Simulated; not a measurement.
# Phonon-limited resistivity of Rh-Re-Rh stack of (111) layers, part 2 of 3

How good a conductor is Rh-Re-Rh stack of (111) layers when only phonons scatter, and how much computing does the answer need?

DFT PBE, scalar-relativistic, plane waves, PAW; PAW set soft_1.

So far: The starting structure; Rough relaxation.

## Step 3: Relaxing cell and atoms

Lattice constant and positions set the bands and the force constants, so the cell is relaxed first.

Contents of input.yaml:

```yaml
crystal:
  lattice:
    - [2.7234374539, -2.859e-06, 0.0]
    - [-1.3617162509, 2.3585674502, 0.0]
    - [0.0, 0.0, 32.7808944788]
  atoms:
    - { symbol: Rh, position: [0.0, 0.0, 0.171619534] }
    - { symbol: Re, position: [0.3333333333, 0.6666666667, 0.2362725338] }
    - { symbol: Rh, position: [0.6666666667, 0.3333333333, 0.3009255337] }
  periodic: [true, true, false]
kpoints:
  mp_grid: { grid: [12, 12, 1] }
hamiltonian:
  xc: pbe
  pseudopotentials: { kind: paw, paw: { folder: soft_1 } }
scf:
  occupations: { method: gaussian, width: 0.1 }
output:
  forces: true
  stress: true
  eigenvalues: true
relax:
  adjacent_minimum: "off"
  f_tol: 0.005
  max_steps: 80
  cell: { stress_2d_tol: 0.02 }
```

The run is started by

```
> dft run input.yaml --threads 4 --pin off --max-ram 12288MiB --backend cpu --events-out ev --progress --plain --runs-dir out
```

Numbers of over 12 decimals in the logs are rounded to 6 here.

The log of the run:

```text
[the first part of the log is left out]
  E_vxc        = -794.374005  (∫ρ·V_xc dr)
  E_paw        = -15912.391090  (= ΣΔE_a)
  E_vpaw       = -731.371226  (= ΣTr[D̂ρ^β])
  E_aug_tail   = 0.000205  (compensation charges beyond the density's cutoff)
  E_ewald      = 97406.499827
  E_smearing   = -0.011743  (= −TS)
  E_closure    = -0.000000  (closes the sum)
  Σ components = -23674.211073   (vs F -23674.211073, Δ=0.00e0)
--- Forces (eV/Å), atoms counted from 1 ---
  atom   1  Rh    -0.00000000     0.00000000     0.00222300
[...]
0.000000      -0.000000      -0.000000
  P = ½ c Tr σ = -0.0079 N/m
--- Band table (eV; the first three rows and the last of 19) ---
[...]
--- Relaxed structure (3 steps of the walk, 2 accepted, 1 SCFs on fresh bases) ---
[...]
cell:  # Å, volume = 209.6130 Å³
    - [2.717274, -2.8525774206814044e-6, 0]
    - [-1.358634, 2.353229, 0]
    - [0, 0, 32.7808944788]
  atoms:
    - { symbol: Rh, position: [0, 1.5962490745266034e-19, 0.171261] }
    - { symbol: Re, position: [0.333333, 0.666667, 0.236273] }
    - { symbol: Rh, position: [0.666667, 0.333333, 0.301284] }
```

Wall time 11 s (4 threads of Arm Neoverse V1, shared host); peak memory 0.57 GiB.

Step by step:

| step | energy less that of the first step (eV) | largest force component (eV/Å) | volume (Å³) |
| --- | --- | --- | --- |
| 1 | 0.0000 | 0.1288 | 210.56 |
| 2 | -0.0001 | 0.1509 | 208.89 |
| 3 | -0.0023 | 0.0023 | 209.61 |
| 4 | -0.0021 | 0.0022 | 209.61 |

The log counts 1 steps on a newly chosen plane-wave basis, not all of them marked here; energy and pressure can jump at such steps. Relaxation step 2 was tried and not accepted.

| cell as run | before | after | change |
| --- | --- | --- | --- |
| a (Å) | 2.723 | 2.717 | -0.2 % |
| b (Å) | 2.723 | 2.717 | -0.2 % |

The atoms that moved most (Å, along periodic axes as changes of fractional coordinates times the final cell, across vacuum about the mean position):

| atom | dx | dy | dz | length |
| --- | --- | --- | --- | --- |
| Rh1 | 0.000 | 0.000 | -0.012 | 0.012 |
| Rh3 | 0.000 | 0.000 | 0.012 | 0.012 |

The relaxed structure:

```xyz
3
Lattice="2.7173 0.0000 0.0000 -1.3586 2.3532 0.0000 0.0000 0.0000 32.7809" Properties=species:S:1:pos:R:3
Rh    0.0000    0.0000    5.6141
Re    0.0000    1.5688    7.7452
Rh    1.3586    0.7844    9.8764
```

The relaxation ends with a largest force component of 0.0022 eV/Å.

## Step 4: Tight relaxation

Phonons are second derivatives about the minimum, so the remaining forces must be small: the thresholds are tightened.

input.yaml, the sections that differ from step 3:

```yaml
crystal:
  lattice:
    - [2.7172736603, -2.8526e-06, 0.0]
    - [-1.3586343597, 2.3532294451, 0.0]
    - [0.0, 0.0, 32.7808944788]
  atoms:
    - { symbol: Rh, position: [0.0, 0.0, 0.1712611826] }
    - { symbol: Re, position: [0.3333333333, 0.6666666667, 0.2362725338] }
    - { symbol: Rh, position: [0.6666666667, 0.3333333333, 0.3012838851] }
  periodic: [true, true, false]
scf:
  occupations: { method: methfessel_paxton, width: 0.2 }
relax:
  adjacent_minimum: "off"
  f_tol: 0.001
  max_steps: 60
  cell: { stress_2d_tol: 0.002 }
# kpoints, hamiltonian, output: as in step 3
```

The log of the run:

```text
[the first part of the log is left out]
  E_vxc        = -794.394091  (∫ρ·V_xc dr)
  E_paw        = -15912.387679  (= ΣΔE_a)
  E_vpaw       = -731.369667  (= ΣTr[D̂ρ^β])
  E_aug_tail   = 0.000207  (compensation charges beyond the density's cutoff)
  E_ewald      = 97410.318404
  E_smearing   = 0.007085  (= −TS)
  E_closure    = 0.000000  (closes the sum)
  Σ components = -23674.205420   (vs F -23674.205420, Δ=0.00e0)
--- Forces (eV/Å), atoms counted from 1 ---
  atom   1  Rh    -0.00000000     0.00000000    -0.00001346
[...]
0.000000       0.000709       0.000000
       -0.000000       0.000000       0.000000
  P = ½ c Tr σ = 0.0007 N/m
--- Band table (eV; the first three rows and the last of 19) ---
[...]
--- Relaxed structure (4 steps of the walk, 3 accepted, 1 SCFs on fresh bases) ---
[...]
cell:  # Å, volume = 209.6516 Å³
    - [2.717524, -2.852877570817505e-6, 0]
    - [-1.358759, 2.353446, 0]
    - [0, 0, 32.7808944788]
  atoms:
    - { symbol: Rh, position: [0, 0, 0.171306] }
    - { symbol: Re, position: [0.333333, 0.666667, 0.236273] }
    - { symbol: Rh, position: [0.666667, 0.333333, 0.301239] }
```

Wall time 12 s (4 threads); peak memory 0.58 GiB; 45 s of CPU time.

Little changed from the start: no atom moved by 0.005 Å and no cell edge by 0.1 %.

## Step 5: Lattice stability: q 2×2×1, k 6×6×1

Before any scattering is computed, the phonons show whether the structure is a minimum.

Contents of input.yaml:

```yaml
crystal:
  lattice:
    - [2.7175237996, -2.8529e-06, 0.0]
    - [-1.3587594291, 2.3534460723, 0.0]
    - [0.0, 0.0, 32.7808944788]
  atoms:
    - { symbol: Rh, position: [0.0, 0.0, 0.1713061669] }
    - { symbol: Re, position: [0.3333333333, 0.6666666667, 0.2362725338] }
    - { symbol: Rh, position: [0.6666666667, 0.3333333333, 0.3012389008] }
  periodic: [true, true, false]
kpoints:
  mp_grid: { grid: [6, 6, 1] }
hamiltonian:
  xc: pbe
  pseudopotentials: { kind: paw, paw: { folder: soft_1 } }
scf:
  occupations: { method: methfessel_paxton, width: 0.2 }
output:
  eigenvalues: true
phonons:
  method: dfpt
  qmesh: [2, 2, 1]
  temperatures: { t_max: 1000, t_step: 50 }
  qpath:
    path:
      - [0.0, 0.0, 0.0]
      - [0.5, 0.0, 0.0]
      - [0.33333333, 0.33333333, 0.0]
      - [0.0, 0.0, 0.0]
    npoints: 10
```

The log of the run:

```text
Warning: crystal.symmetry: narrowed to the stabiliser of the run's FFT grids — unitary ops 12 → 6. A phonons.method: dfpt run fills in the rows of the dynamical matrix that it does not solve by its symmetry operations, which is exact only for operations that map its FFT grids onto themselves: filled in by any other, the frequencies could depend on the order in which like atoms are typed, or, by more than the grids' own error, on where the crystal sits among the grids' points. Excluded: 6 operations. The run can therefore solve more perturbations, solve them on more k-points, or both, and cost more. [rest of the remark cut]
[...]
Crystal: 3 atoms, lattice volume = 209.652 Å³
Basis set: ecut = 420 eV, 4123 PW (Γ), exchange–correlation on 40×40×450 points (8 copies of the dense FFT grid, shifted against one another)
Bands: 30, of which v1, the nominal top of the filled ones, is band 25 counted from 1 (24 counted from 0)
Symmetry: 12 space group operations
k-points: 7 of 36 (irreducible under 6 space group operations, time reversal used)
[...]
SCF iter   1: F=—  HF=-23676.043250 eV  |F-HF|=—  |Δ(HF+E_count)|=         —  Δρ=5.77e-2  dr2=2.31e1  ethr=3.10e-3  ⟨swp⟩=13.4  Hψ=1676  notcnv=0
[...]
SCF iter  15: F=-23674.084707 eV  HF=-23674.084707 eV  |F-HF|=7.28e-11  |Δ(HF+E_count)|=  1.53e-10  S|Δr|=    0.00e0  Δρ=2.98e-8  dr2=3.04e-12  ethr=1.00e-12  ⟨swp⟩=16.9  Hψ=1728  notcnv=0
SCF 1 converged in 15 iterations: F = -23674.084707 eV  dr2 = 3.04e-12
[...]
phonons: the bands overlap, so this run is a metal and interpolates without the dipole-dipole term. If the crystal is really an insulator or semiconductor, its LO-TO splitting is missing
NSCF: frozen V_eff on 7 k-points
WARN: eigensolver did not converge (k=6): 1 band(s) unlocked after 2 eigensolves, warm-restarted (20 sweeps on the last) at ethr=2.11e-12 eV (storage-precision floor; scheduled 1.00e-12 eV) (lowest unlocked band 29, counted from 0; max residual 3.17e-5 eV among the unlocked bands, 3.17e-5 eV over every band; other slots of this pass that fall short are told together in one closing line; warning suppressed until the next SCF loop or pass starts)
[...]
DFPT response loops at q = (0, 0, 0) (fractional): preconditioner auto → none (partly filled bands, converged f_vac=0.749); β = 0.50; Broyden in place of MSR1
[...]
SCF converged after 15 iterations
Stability not checked: this state was not tested for a lower state beside it, because cold or Methfessel-Paxton smearing, or corrected tetrahedra, fill the levels in a way that the test cannot read (fill_not_monotonic; see scf.lower_state_search)
Free energy (F): -23674.084707 eV
[...]
Internal energy: -23674.080058 eV  (E = F + TS)
E sigma→0 (E₀):  -23674.083545 eV
Entropy (-TS):   -0.004649 eV (-1.550 meV/atom)
Fermi energy:    -4.356577 eV
[...]
--- Band table (eV; the first three rows and the last of 7) ---
  k-point 0: bands = [... 21 lower, -6.7285, -6.7285, -5.0545, -5.0545, -4.9857, -4.6705, -4.6705, -3.6675, ... 1 higher]
  k-point 1: bands = [... 21 lower, -6.3283, -6.3119, -6.0565, -5.5821, -5.3828, -4.3277, -4.2013, -2.9067, ... 1 higher]
  k-point 2: bands = [... 21 lower, -5.6447, -5.5523, -4.5572, -4.4582, -4.2897, -3.3896, -2.6207, -2.3516, ... 1 higher]
  k-point 6: bands = [... 21 lower, -6.8644, -4.8796, -4.8796, -3.9523, -3.9523, -2.3634, 2.0792, 3.1992, ... 1 higher]
--- Phonons (Γ-DFPT): 6 representative perturbations + reference (Σ response iterations 34) ---
  ASR residual: 9.348e-5 → 0.000e0 eV/Å²; symmetrization residual: 5.066e-5 eV/Å²
  The last average, over the group as it would stand without the narrowing to the FFT grids, took up to 2.536e-6 eV/Å² of the zone centre's force constants
  ASR residual per site (eV/Å²): 9.35e-5 5.74e-5 8.80e-5
  Γ frequencies (cm⁻¹): 0.00 0.00 0.00 82.18 82.18 113.35 113.35 177.78 217.77
--- Phonons (arbitrary-q DFPT): 2 irreducible q on the 2×2×1 mesh ---
  q = [0.0000, 0.0000, 0.0000] (star 1, of the zone-centre solve; hermiticity 5.94e-6, symmetrization 1.06e-6, taken by the last average 1.49e-7): -0.00 -0.00 0.00 82.18 82.18 113.35 113.35 177.78 217.77
  q = [0.0000, -0.5000, 0.0000] (star 3, 9 solved perturbations in 159 linear systems a pass and spin channel, the states on 20 of 36 k-point pairs; hermiticity 6.73e-6, symmetrization 4.34e-6, taken by the last average 2.01e-7): -56.62 -50.29 119.61 144.23 145.86 190.16 195.51 210.38 213.64
  sum rule: each row above includes the acoustic sum rule's correction from the zone centre's row sums; it moved no ω² by more than (0.50 cm⁻¹)²
  mesh force constants: q→R imaginary residual 1.68e-17; ASR residual 9.348e-5 → 0.000e0 eV/Å²; symmetrization residual 1.421e-14 eV/Å²
  interpolated dispersion: 31 rows × 9 modes
  density of states and harmonic sums: on the 26×26×1 q-mesh, interpolated from the force constants of a 2×2×1 supercell (no non-analytic term)
  largest difference from the sums on the solved wave vectors: F 3.27e-1 eV, S 4.35e-4 and C_V 1.09e-4 eV/K
  zero-point energy: 0.071714 eV/cell   skipped modes (ω ≤ 0): 69, of them read as no rigid motion or as one in doubt: 66 (9.852e-1 modes/cell left out, lowest -70.71 cm⁻¹)   left out of the sums: 1.10e-1 of the cell's modes: C_V's classical limit lies that fraction below 3 k_B per atom; for a crystal, a wire or a layer, F and S can be off by more, and a phonons.interpolated_qmesh denser along its periods is the remedy for the sampling
```

The job ended after 65 s (4 threads; peak memory 0.91 GiB; 4.1 min of CPU time).

The column dr2 measures how far the density is from self-consistency, as an energy; F and HF (Harris–Foulkes) agree once it is small.

This step gave:

| Item | Value |
| --- | --- |
| share of imaginary modes in the plain interpolation between solved wavevectors | 0.1124 |
| highest frequency, solved or plainly interpolated | 217.8 cm⁻¹ |

Solved on the 2×2×1 mesh alone; all other wavevectors are interpolated. Phonon branches along the path, in cm⁻¹:

| point | branch 1 | branch 2 | branch 3 | branch 4 | branch 5 | branch 6 | branch 7 | branch 8 | branch 9 |
| --- | --- | --- | --- | --- | --- | --- | --- | --- | --- |
| Γ | 0 | 0 | 0 | 82 | 82 | 113 | 113 | 178 | 218 |
| M | -57 | -50 | 120 | 144 | 146 | 190 | 196 | 210 | 214 |
| K | -71 | 86 | 86 | 183 | 184 | 184 | 186 | 202 | 202 |
| Γ | 0 | 0 | 0 | 82 | 82 | 113 | 113 | 178 | 218 |

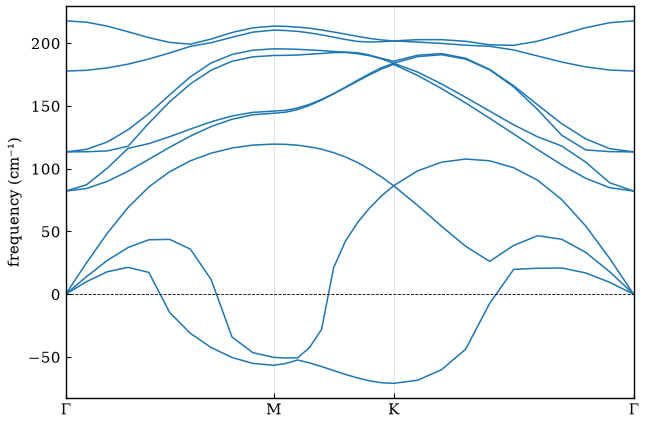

Phonon branches along the path.

Lowest modes at the softest wavevector of the mesh. Modes at q = (0.500, 0.000, 0.000), with each element's share of the kinetic energy (negative means imaginary):

| mode | frequency (cm⁻¹) | Rh % | Re % |
| --- | --- | --- | --- |
| 1 | -56.6 | 4 | 96 |
| 2 | -50.3 | 2 | 98 |
| 3 | 119.6 | 28 | 72 |
| 4 | 144.2 | 100 | 0 |
| 5 | 145.9 | 96 | 4 |
| 6 | 190.2 | 100 | 0 |

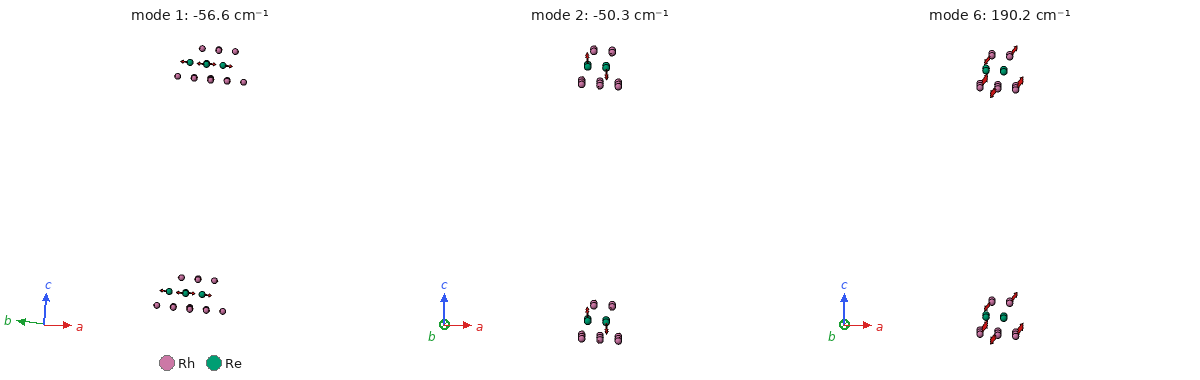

Displacement patterns of modes 1, 2 and 6 at q = (0.500, 0.000, 0.000); arrows are exaggerated. 2×2×2 cells are drawn. Some periodic images of atoms are drawn too.

Among the solved wavevectors the lowest mode, translations apart, is -56.6 cm⁻¹, imaginary.

## Step 6: Phonons: q 3×3×1, k 9×9×1

An imaginary mode on so few k-points may come from the sampling, so the phonons are repeated with another q and k mesh.

input.yaml: that of step 5 with these lines changed.

```diff
@@ -11,3 +11,3 @@
 kpoints:
-  mp_grid: { grid: [6, 6, 1] }
+  mp_grid: { grid: [9, 9, 1] }
 hamiltonian:
@@ -21,3 +21,3 @@
   method: dfpt
-  qmesh: [2, 2, 1]
+  qmesh: [3, 3, 1]
   temperatures: { t_max: 1000, t_step: 50 }
```

The log of the run:

```text
[...]
Crystal: 3 atoms, lattice volume = 209.652 Å³
Basis set: ecut = 420 eV, 4123 PW (Γ), exchange–correlation on 40×40×450 points (8 copies of the dense FFT grid, shifted against one another)
Bands: 30, of which v1, the nominal top of the filled ones, is band 25 counted from 1 (24 counted from 0)
Symmetry: 12 space group operations
k-points: 12 of 81 (irreducible under 6 space group operations, time reversal used)
[...]
SCF iter   1: F=—  HF=-23676.202332 eV  |F-HF|=—  |Δ(HF+E_count)|=         —  Δρ=5.71e-2  dr2=2.27e1  ethr=3.10e-3  ⟨swp⟩=13.8  Hψ=2830  notcnv=0
[...]
SCF iter  14: F=-23674.195405 eV  HF=-23674.195405 eV  |F-HF|=4.37e-11  |Δ(HF+E_count)|=   2.79e-9  S|Δr|=    0.00e0  Δρ=1.33e-8  dr2=2.48e-13  ethr=1.00e-12  ⟨swp⟩=15.2  Hψ=3362  notcnv=0
SCF 1 converged in 14 iterations: F = -23674.195405 eV  dr2 = 2.48e-13
[...]
WARN: eigensolver did not converge in 2 slots of this pass, the one above among them; of largest residual over every band (k=10): 1 band(s) unlocked (lowest unlocked band 29, counted from 0; max residual 2.00e-4 eV among the unlocked bands, 2.00e-4 eV over every band); of lowest unlocked band (k=10): band 29
[...]
SCF converged after 14 iterations
[...]
Free energy (F): -23674.195405 eV
[...]
Internal energy: -23674.203871 eV  (E = F + TS)
E sigma→0 (E₀):  -23674.197522 eV
Entropy (-TS):   0.008466 eV (2.822 meV/atom)
Fermi energy:    -4.297590 eV
[...]
--- Band table (eV; the first three rows and the last of 12) ---
  k-point 0: bands = [... 21 lower, -6.7994, -6.7994, -5.0858, -5.0858, -4.9973, -4.6620, -4.6620, -3.6700, ... 1 higher]
  k-point 1: bands = [... 21 lower, -6.6524, -6.4924, -6.1202, -5.2868, -5.2084, -4.5099, -4.2089, -3.6041, ... 1 higher]
  k-point 2: bands = [... 21 lower, -6.3665, -5.9022, -5.6546, -5.5420, -5.4258, -4.0588, -3.8869, -2.3894, ... 1 higher]
  k-point 11: bands = [... 21 lower, -6.9220, -4.8589, -4.8589, -3.9528, -3.9528, -2.3519, 2.1087, 3.1805, ... 1 higher]
[...]
ASR residual: 4.193e-5 → 0.000e0 eV/Å²; symmetrization residual: 7.339e-5 eV/Å²
[...]
ASR residual per site (eV/Å²): 2.85e-5 3.11e-5 4.19e-5
  Γ frequencies (cm⁻¹): 0.00 0.00 0.00 87.80 87.80 113.63 113.63 194.94 260.33
--- Phonons (arbitrary-q DFPT): 3 irreducible q on the 3×3×1 mesh ---
[...]
interpolated dispersion: 31 rows × 9 modes
[...]
zero-point energy: 0.085675 eV/cell   skipped modes (ω ≤ 0): 3   left out of the sums: 4.57e-4 of the cell's modes: C_V's classical limit lies that fraction below 3 k_B per atom; for a crystal, a wire or a layer, F and S can be off by more, and a phonons.interpolated_qmesh denser along its periods is the remedy for the sampling
```

Wall time 4.1 min (4 threads); peak memory 1.5 GiB.

Numbers from this step:

```
zero point energy                                                              : 0.08568 eV/cell
share of imaginary modes in the plain interpolation between solved wavevectors : 0
highest frequency, solved or plainly interpolated                              : 260.3 cm⁻¹
```

Solved on the 3×3×1 mesh alone; all other wavevectors are interpolated. Phonon branches along the path, in cm⁻¹:

| point | branch 1 | branch 2 | branch 3 | branch 4 | branch 5 | branch 6 | branch 7 | branch 8 | branch 9 |
| --- | --- | --- | --- | --- | --- | --- | --- | --- | --- |
| Γ | 0 | 0 | 0 | 88 | 88 | 114 | 114 | 195 | 260 |
| M | 89 | 105 | 140 | 148 | 151 | 191 | 206 | 223 | 225 |
| K | 96 | 125 | 125 | 194 | 195 | 195 | 202 | 202 | 202 |
| Γ | 0 | 0 | 0 | 88 | 88 | 114 | 114 | 195 | 260 |

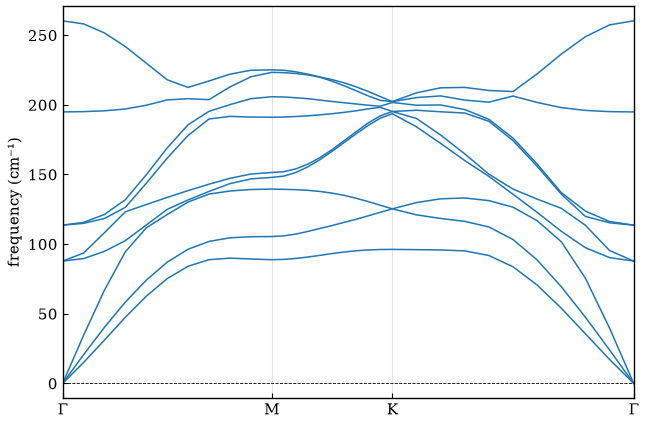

Phonon branches along the path.

Lowest modes at the softest wavevector of the mesh. The modes at q = (-0.333, 0.333, 0.000) (shares of kinetic energy by element, %):

| mode | frequency (cm⁻¹) | Rh % | Re % |
| --- | --- | --- | --- |
| 1 | 87.7 | 22 | 78 |
| 2 | 100.4 | 28 | 72 |
| 3 | 134.7 | 29 | 71 |
| 4 | 135.5 | 100 | 0 |
| 5 | 141.5 | 73 | 27 |
| 6 | 186.6 | 89 | 11 |

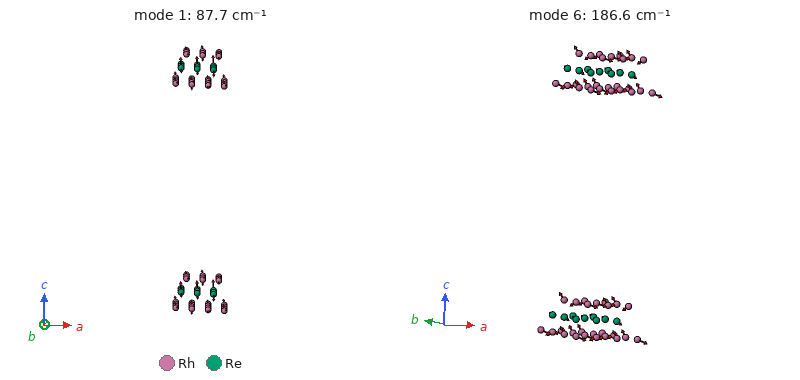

Displacement patterns of modes 1 and 6 at q = (-0.333, 0.333, 0.000); arrows are exaggerated. 3×3×2 cells are drawn. Some periodic images of atoms are drawn too.

Among the solved wavevectors the lowest mode, translations apart, is 87.7 cm⁻¹, so these are real on this k mesh. This mesh lacks the wavevector at which the coarser one was unstable.

[end of part 2 of 3]

[Logs are printed without paths, hosts, clocks, repeated set-up lines and the standing remarks that a program may print on its own settings, such as how far it seeks lower states.]

[Hosts, paths, dates, database ids (printed as entryN), source tags and the programs' standing remarks are cut or masked in the printed files.]
